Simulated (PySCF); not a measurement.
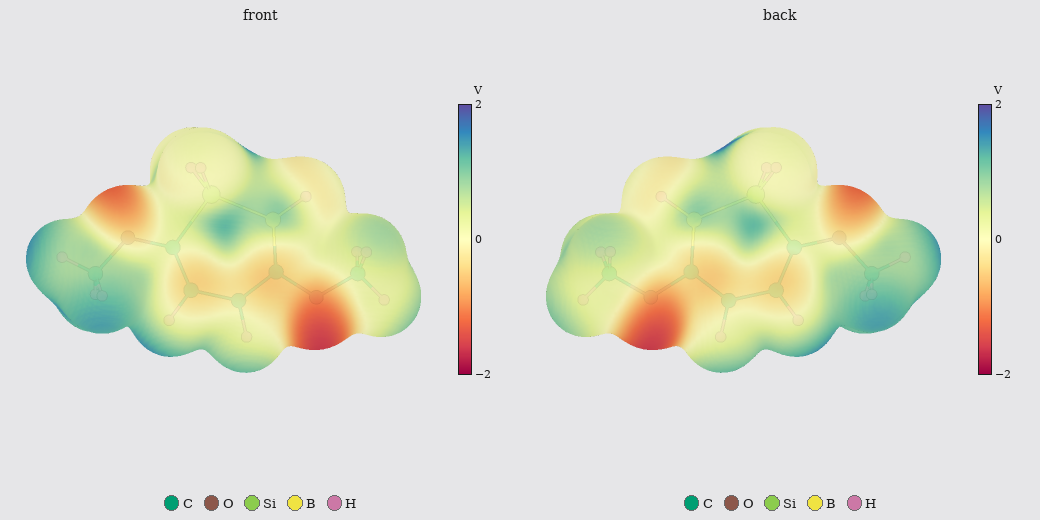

Figure. C$_{6}$H$_{11}$BO$_{2}$Si (SMILES COC1=CC=C(OC)[SiH2]B1). The molecular electrostatic potential painted on the density surface at 0.004 e/bohr³, seen from the front and from behind; red is negative and blue positive.

Geometry: GFN2-xTB.

All numbers below come from PySCF 2.14.0, PBE0/pcSseg-1, SCF density, gas phase, non-relativistic.

Input file:

```
{"job": {"kind": "nmr", "xc": "PBE0", "basis": "pcSseg-1"}, "charge": 0, "multiplicity": 1}
C     -3.842268     0.337034     0.629512
O     -2.688419     1.009086     0.207262
C     -1.471164     0.332807     0.248173
C     -0.455095     1.119481    -0.242726
C      0.934515     0.853416    -0.395949
C      1.551878    -0.301908    -0.054076
O      2.866687    -0.556864    -0.200111
C      3.715691     0.421862    -0.762166
Si     0.561920    -1.750949     0.688650
B     -1.267515    -1.081531     0.770882
H     -4.664260     1.036770     0.479524
H     -4.023770    -0.566928     0.037934
H     -3.789083     0.063368     1.688830
H     -0.763042     2.108744    -0.566968
H      1.500100     1.673784    -0.823660
H      4.711411    -0.018580    -0.776730
H      3.412012     0.670730    -1.783502
H      3.728155     1.332691    -0.155948
H      1.259087    -2.066505     1.950267
H      0.872017    -2.886928    -0.201689
H     -2.157777    -1.712638     1.203064
```

Command:

```sh
OMP_NUM_THREADS=1 python probes_run.py task.json out
```

### Which sites attract a positive test charge, and which a negative one?

A positive charge is drawn to the negative regions and a negative charge to the positive ones. The most negative region (about −1.6 V) lies over O2, the most positive (about +1.5 V) over C8, Si9, H15 and H16. O2 is a likely acceptor of a hydrogen bond.

The PBE0/pcSseg-1 NMR shielding run behind this (21 atoms in its input) took 79 s of wall time on one thread of AMD EPYC 7R43, with a peak memory of 1.1 GiB. The host was shared with other jobs.
